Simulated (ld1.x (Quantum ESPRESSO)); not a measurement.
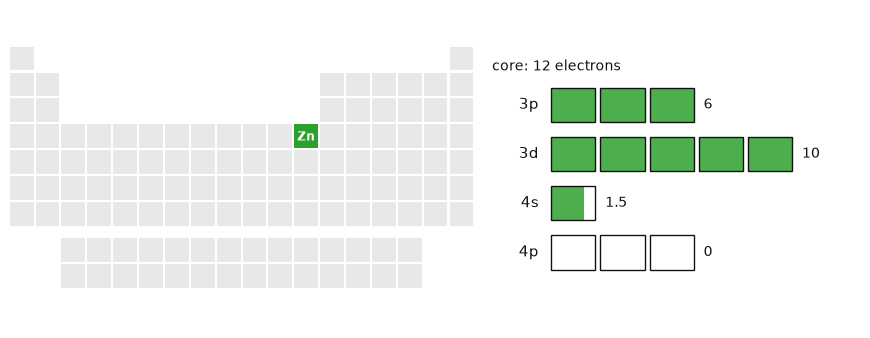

*Left, the place of zinc in the periodic table; right, the valence shells of the reference configuration: a box for each of the 2l + 1 orbitals, shaded by the share of the shell that is filled, with the electron count at the right.*

**Run report: Zn, pseudopotential generation (part 1 of 2)**

System: zinc (Zn, Z = 30), core [Ne] 3s2, reference valence 3p6 3d10 4s1.5 4p0 (an ion of charge +0.5), valence charge 18.
Method: ultrasoft potential, PBE, scalar-relativistic, made with ld1.x (Quantum ESPRESSO) 7.5.

**Input**
```
 &input
   title='Zn', zed=30., rel=1, dft='PBE', iswitch=3,
   config='[Ar] 3d10 4s1.5 4p0',
   nld=3, rlderiv=2.30, eminld=-8.0, emaxld=5.0, deld=0.04
 /
 &inputp
   pseudotype=3, tm=.true., lloc=-1, rcloc=1.10,
   nlcc=.true.,
   file_pseudopw='Zn.UPF', file_wfcaegen='ae.wfc', file_wfcncgen='nc.wfc', file_beta='beta', file_chi='chi', file_wfcusgen='us.wfc'
 /
6
4S  1  0   1.50   0.00  1.70  2.10  0.0
4S  1  0   0.00   2.00  1.70  2.10  0.0
3P  2  1   6.00   0.00  1.00  1.25  0.0
4P  3  1   0.00   0.00  1.00  1.25  0.0
3D  3  2  10.00   0.00  1.05  1.35  0.0
3D  3  2   0.00   1.05  1.05  1.35  0.0
 &test
   configts(1)='3p6 3d10 4s1.5 4p0'
 /
```

**Input of the test run**
```
 &input
   title='Zn', zed=30., rel=1, dft='PBE', iswitch=2,
   config='[Ar] 3d10 4s1.5 4p0'
 /
 &test
   file_pseudo='Zn.UPF', nconf=8,
   configts(1)='3p6 3d10 4s1.5 4p0',
   configts(2)='3p6 3d10 4s2 4p0',
   configts(3)='3p6 3d10 4s1 4p0',
   configts(4)='3p6 3d10 4s0 4p0',
   configts(5)='3p6 3d10 4s0 4p1',
   configts(6)='3p6 3d9 4s0 4p0',
   configts(7)='3p6 3d10 4s0 4p2',
   configts(8)='3p6 3d9 4s2 4p0'
 /
```

Hardware: 1 CPU thread, shared host.

Run as:
```bash
ld1.x < Zn.in > Zn.out
```

**Output**
```
     Program LD1 v.7.5
     --------------------------- All-electron run ----------------------------

     Zn
     scalar relativistic calculation

     atomic number is 30.00
     dft =PBE   lsd =0 sic =0 latt =0  beta=0.20 tr2=1.0E-14
     Exchange-correlation= PBE
                           (   1   4   3   4   0   0   0)
     mesh =1201 r(mesh) =  99.36527 a.u. xmin = -7.00 dx = 0.01250
     1 Ry =  13.60569312 eV, c = 137.03599908

     n l     nl                  e(Ry)          e(Ha)          e(eV)
     1 0     1S 1( 2.00)      -700.4692      -350.2346     -9530.3695
     2 0     2S 1( 2.00)       -85.4697       -42.7349     -1162.8748
     2 1     2P 1( 6.00)       -74.1291       -37.0646     -1008.5784
     3 0     3S 1( 2.00)        -9.8376        -4.9188      -133.8479
     3 1     3P 1( 6.00)        -6.4697        -3.2349       -88.0253
     3 2     3D 1(10.00)        -1.0833        -0.5417       -14.7395
     4 0     4S 1( 1.50)        -0.7232        -0.3616        -9.8401
     4 1     4P 1( 0.00)        -0.3118        -0.1559        -4.2422

     final scf error:  4.9E-15 reached in  28 iterations

     Etot =   -3591.751244 Ry,   -1795.875622 Ha,  -48868.265197 eV

     Ekin =    3648.953685 Ry,    1824.476842 Ha,   49646.544053 eV
     Encl =   -8645.375926 Ry,   -4322.687963 Ha, -117626.331776 eV
     Eh   =    1547.494776 Ry,     773.747388 Ha,   21054.739038 eV
     Exc  =    -142.823779 Ry,     -71.411890 Ha,   -1943.216512 eV

     normalization and overlap integrals

     s(1S/1S) =  1.000000  <r> =   0.0503  <r2> =    0.0034  r(max) =   0.0329
     s(2S/2S) =  1.000000  <r> =   0.2262  <r2> =    0.0604  r(max) =   0.1894
     s(2P/2P) =  1.000000  <r> =   0.1983  <r2> =    0.0482  r(max) =   0.1513
     s(3S/3S) =  1.000000  <r> =   0.6811  <r2> =    0.5363  r(max) =   0.5908
     s(3P/3P) =  1.000000  <r> =   0.7135  <r2> =    0.6018  r(max) =   0.5908
     s(3D/3D) =  1.000000  <r> =   0.9046  <r2> =    1.1050  r(max) =   0.5691
     s(4S/4S) =  1.000000  <r> =   2.5138  <r2> =    7.3450  r(max) =   2.0366
     s(4P/4P) =  1.000000  <r> =   3.5369  <r2> =   14.8208  r(max) =   2.7492

     ------------------------ End of All-electron run ------------------------

     --------------------- Generating US pseudopotential ---------------------

      Generating local potential from pseudized AE potential:
      Matching radius rcloc =   1.1000

      Local pseudo, rcloc= 1.104 Estimated cut-off energy=    20.25 Ry

      Computing core charge for nlcc:

       r > 0.31 : true rho core
       r < 0.31 : rho core = a sin(br)/r    a=  81.40  b=   8.26

      Integrated core pseudo-charge :   6.15

      Wfc   4S  rcut= 1.688  Using Troullier-Martins method
      Wfc-us  4S rcutus= 2.114  Estimated cut-off energy=    10.04 Ry

      Wfc   4S  rcut= 1.688  Using Troullier-Martins method
      Wfc-us  4S rcutus= 2.114  Estimated cut-off energy=    16.75 Ry

      Wfc   3P  rcut= 0.999  Using Troullier-Martins method
      Wfc-us  3P rcutus= 1.251  Estimated cut-off energy=    54.32 Ry

      Wfc   4P  rcut= 0.999  Using Troullier-Martins method
      Wfc-us  4P rcutus= 1.251  Estimated cut-off energy=   102.46 Ry

      Wfc   3D  rcut= 1.050  Using Troullier-Martins method
      Wfc-us  3D rcutus= 1.348  Estimated cut-off energy=    64.17 Ry

      Wfc   3D  rcut= 1.050  Using Troullier-Martins method
      Wfc-us  3D rcutus= 1.348  Estimated cut-off energy=   110.12 Ry

     ------------------- End of pseudopotential generation -------------------

     --------------------------- All-electron run ----------------------------

     Zn
     scalar relativistic calculation

     atomic number is 30.00
     dft =PBE   lsd =0 sic =0 latt =0  beta=0.20 tr2=1.0E-14
     Exchange-correlation= PBE
                           (   1   4   3   4   0   0   0)
     mesh =1201 r(mesh) =  99.36527 a.u. xmin = -7.00 dx = 0.01250
     1 Ry =  13.60569312 eV, c = 137.03599908

     n l     nl                  e(Ry)          e(Ha)          e(eV)
     1 0     1S 1( 2.00)      -700.4692      -350.2346     -9530.3695
     2 0     2S 1( 2.00)       -85.4697       -42.7349     -1162.8748
     2 1     2P 1( 6.00)       -74.1291       -37.0646     -1008.5784
     3 0     3S 1( 2.00)        -9.8376        -4.9188      -133.8479
     3 1     3P 1( 6.00)        -6.4697        -3.2349       -88.0253
     3 2     3D 1(10.00)        -1.0833        -0.5417       -14.7395
     4 0     4S 1( 1.50)        -0.7232        -0.3616        -9.8401
     4 1     4P 1( 0.00)        -0.3118        -0.1559        -4.2422

     final scf error:  4.9E-15 reached in  28 iterations

     Etot =   -3591.751244 Ry,   -1795.875622 Ha,  -48868.265197 eV

     Ekin =    3648.953685 Ry,    1824.476842 Ha,   49646.544053 eV
     Encl =   -8645.375926 Ry,   -4322.687963 Ha, -117626.331776 eV
     Eh   =    1547.494776 Ry,     773.747388 Ha,   21054.739038 eV
     Exc  =    -142.823779 Ry,     -71.411890 Ha,   -1943.216512 eV

     normalization and overlap integrals

     s(1S/1S) =  1.000000  <r> =   0.0503  <r2> =    0.0034  r(max) =   0.0329
     s(2S/2S) =  1.000000  <r> =   0.2262  <r2> =    0.0604  r(max) =   0.1894
     s(2P/2P) =  1.000000  <r> =   0.1983  <r2> =    0.0482  r(max) =   0.1513
     s(3S/3S) =  1.000000  <r> =   0.6811  <r2> =    0.5363  r(max) =   0.5908
     s(3P/3P) =  1.000000  <r> =   0.7135  <r2> =    0.6018  r(max) =   0.5908
     s(3D/3D) =  1.000000  <r> =   0.9046  <r2> =    1.1050  r(max) =   0.5691
     s(4S/4S) =  1.000000  <r> =   2.5138  <r2> =    7.3450  r(max) =   2.0366
     s(4P/4P) =  1.000000  <r> =   3.5369  <r2> =   14.8208  r(max) =   2.7492

     ------------------------ End of All-electron run ------------------------

     Computing logarithmic derivative in   2.29348
     Computing logarithmic derivative in   2.29348
     Computing the partial wave expansion
     R is outside the sphere for l=    0 j= 0.00
     R is outside the sphere for l=    0 j= 0.00
     R is outside the sphere for l=    1 j= 0.00
     R is outside the sphere for l=    1 j= 0.00
     R is outside the sphere for l=    2 j= 0.00
     R is outside the sphere for l=    2 j= 0.00

     ---------------------- Testing the pseudopotential ----------------------

     Zn
     scalar relativistic calculation

     atomic number is 30.00   valence charge is 18.00
     dft =PBE   lsd =0 sic =0 latt =0  beta=0.20 tr2=1.0E-14
     mesh =1201 r(mesh) =  99.36527 xmin = -7.00 dx = 0.01250

     n l     nl             e AE (Ry)        e PS (Ry)    De AE-PS (Ry)
     2 1     3P   1( 6.00)       -6.46974       -6.46974       -0.00000
     3 2     3D   1(10.00)       -1.08333       -1.08334        0.00000
     1 0     4S   1( 1.50)       -0.72323       -0.72323        0.00000
     3 1     4P   1( 0.00)       -0.31180       -0.25899       -0.05280  !

     eps = 7.5E-15  iter =  5

     Etot =   -3591.751244 Ry,   -1795.875622 Ha,  -48868.265197 eV
     Etotps =  -369.916993 Ry,    -184.958496 Ha,   -5032.977085 eV

     Ekin =      80.129287 Ry,      40.064643 Ha,    1090.214486 eV
     Encl =    -769.392856 Ry,    -384.696428 Ha,  -10468.123093 eV
     Ehrt =     305.961094 Ry,     152.980547 Ha,    4162.812748 eV
     Ecxc =     -62.162511 Ry,     -31.081256 Ha,    -845.764054 eV
     (Ecc =     -21.653174 Ry,     -10.826587 Ha,    -294.606444 eV)
     Epseu=      75.547994 Ry,      37.773997 Ha,    1027.882829 eV

     ---------------------- End of pseudopotential test ----------------------
```

**Output of the test run (extracts)**
```
     ---------------------- Testing the pseudopotential ----------------------

     Zn
     scalar relativistic calculation

     atomic number is 30.00   valence charge is 18.00
     dft =PBE   lsd =0 sic =0 latt =0  beta=0.20 tr2=1.0E-14
     mesh =1201 r(mesh) =  99.36527 xmin = -7.00 dx = 0.01250

     n l     nl             e AE (Ry)        e PS (Ry)    De AE-PS (Ry)
     2 1     3P   1( 6.00)       -6.46974       -6.46974       -0.00000
     3 2     3D   1(10.00)       -1.08333       -1.08334        0.00000
     1 0     4S   1( 1.50)       -0.72323       -0.72323        0.00000
     3 1     4P   1( 0.00)       -0.31180       -0.25899       -0.05280  !

     eps = 7.5E-15  iter =  5

     Etot =   -3591.751244 Ry,   -1795.875622 Ha,  -48868.265197 eV
     Etotps =  -369.916993 Ry,    -184.958496 Ha,   -5032.977085 eV

     Ekin =      80.129287 Ry,      40.064643 Ha,    1090.214486 eV
     Encl =    -769.392856 Ry,    -384.696428 Ha,  -10468.123093 eV
     Ehrt =     305.961094 Ry,     152.980547 Ha,    4162.812748 eV
     Ecxc =     -62.162511 Ry,     -31.081256 Ha,    -845.764054 eV
     (Ecc =     -21.653174 Ry,     -10.826587 Ha,    -294.606444 eV)
     Epseu=      75.547994 Ry,      37.773997 Ha,    1027.882829 eV

     ---------------------- End of pseudopotential test ----------------------

     ---------------------- Testing the pseudopotential ----------------------

     Zn
     scalar relativistic calculation

     atomic number is 30.00   valence charge is 18.00
     dft =PBE   lsd =0 sic =0 latt =0  beta=0.20 tr2=1.0E-14
     mesh =1201 r(mesh) =  99.36527 xmin = -7.00 dx = 0.01250

     n l     nl             e AE (Ry)        e PS (Ry)    De AE-PS (Ry)
     2 1     3P   1( 6.00)       -6.12995       -6.13211        0.00217
     3 2     3D   1(10.00)       -0.74529       -0.74657        0.00129
     1 0     4S   1( 2.00)       -0.43941       -0.43907       -0.00034
     3 1     4P   1( 0.00)       -0.08200       -0.05098       -0.03102  !

     eps = 9.2E-15  iter =  9

     Etot =   -3592.040867 Ry,   -1796.020433 Ha,  -48872.205716 eV
     Etotps =  -370.206548 Ry,    -185.103274 Ha,   -5036.916680 eV
     dEtot_ae =      -0.289623 Ry
     dEtot_ps =      -0.289555 Ry,   Delta E=      -0.000068 Ry

     Ekin =      80.151444 Ry,      40.075722 Ha,    1090.515957 eV
     Encl =    -775.379587 Ry,    -387.689793 Ha,  -10549.576709 eV
     Ehrt =     311.912493 Ry,     155.956246 Ha,    4243.785659 eV
     Ecxc =     -62.352624 Ry,     -31.176312 Ha,    -848.350671 eV
     (Ecc =     -21.653174 Ry,     -10.826587 Ha,    -294.606444 eV)
     Epseu=      75.461726 Ry,      37.730863 Ha,    1026.709083 eV

     ---------------------- End of pseudopotential test ----------------------

     ---------------------- Testing the pseudopotential ----------------------

     Zn
     scalar relativistic calculation

     atomic number is 30.00   valence charge is 18.00
     dft =PBE   lsd =0 sic =0 latt =0  beta=0.20 tr2=1.0E-14
     mesh =1201 r(mesh) =  99.36527 xmin = -7.00 dx = 0.01250

     n l     nl             e AE (Ry)        e PS (Ry)    De AE-PS (Ry)
     2 1     3P   1( 6.00)       -6.84159       -6.83900       -0.00258
     3 2     3D   1(10.00)       -1.45234       -1.45090       -0.00143
     1 0     4S   1( 1.00)       -1.02881       -1.02954        0.00074
     3 1     4P   1( 0.00)       -0.57164       -0.49817       -0.07347  !

     eps = 2.9E-15  iter =  9

     Etot =   -3591.314101 Ry,   -1795.657050 Ha,  -48862.317563 eV
     Etotps =  -369.479637 Ry,    -184.739819 Ha,   -5027.026561 eV
     dEtot_ae =       0.437143 Ry
     dEtot_ps =       0.437355 Ry,   Delta E=      -0.000212 Ry

     Ekin =      80.092001 Ry,      40.046000 Ha,    1089.707185 eV
     Encl =    -762.855267 Ry,    -381.427633 Ha,  -10379.174658 eV
     Ehrt =     299.623329 Ry,     149.811664 Ha,    4076.583062 eV
     Ecxc =     -61.963065 Ry,     -30.981533 Ha,    -843.050451 eV
     (Ecc =     -21.653174 Ry,     -10.826587 Ha,    -294.606444 eV)
     Epseu=      75.623365 Ry,      37.811683 Ha,    1028.908302 eV

     ---------------------- End of pseudopotential test ----------------------

     ---------------------- Testing the pseudopotential ----------------------

     Zn
     scalar relativistic calculation

     atomic number is 30.00   valence charge is 18.00
     dft =PBE   lsd =0 sic =0 latt =0  beta=0.20 tr2=1.0E-14
     mesh =1201 r(mesh) =  99.36527 xmin = -7.00 dx = 0.01250

     n l     nl             e AE (Ry)        e PS (Ry)    De AE-PS (Ry)
     2 1     3P   1( 6.00)       -7.66650       -7.65779       -0.00870  !
     3 2     3D   1(10.00)       -2.26787       -2.26327       -0.00460
     1 0     4S   1( 0.00)       -1.69262       -1.69621        0.00360
     3 1     4P   1( 0.00)       -1.15083       -1.03392       -0.11690  !

     eps = 6.7E-15  iter = 12

     Etot =   -3589.958585 Ry,   -1794.979293 Ha,  -48843.874834 eV
     Etotps =  -368.121993 Ry,    -184.060997 Ha,   -5008.554870 eV
     dEtot_ae =       1.792659 Ry
     dEtot_ps =       1.795000 Ry,   Delta E=      -0.002341 Ry

     Ekin =      79.983569 Ry,      39.991785 Ha,    1088.231895 eV
     Encl =    -748.370240 Ry,    -374.185120 Ha,  -10182.095827 eV
     Ehrt =     286.134195 Ry,     143.067098 Ha,    3893.054050 eV
     Ecxc =     -61.554640 Ry,     -30.777320 Ha,    -837.493548 eV
     (Ecc =     -21.653174 Ry,     -10.826587 Ha,    -294.606444 eV)
     Epseu=      75.685123 Ry,      37.842562 Ha,    1029.748560 eV

     ---------------------- End of pseudopotential test ----------------------
```

(Continued in part 2.) Outcome of the run: generated, with a ghost state; the Bessel test doesn't meet the 3p level.

The calculation behind this took 2.5 s of wall time on one thread (processor not recorded).
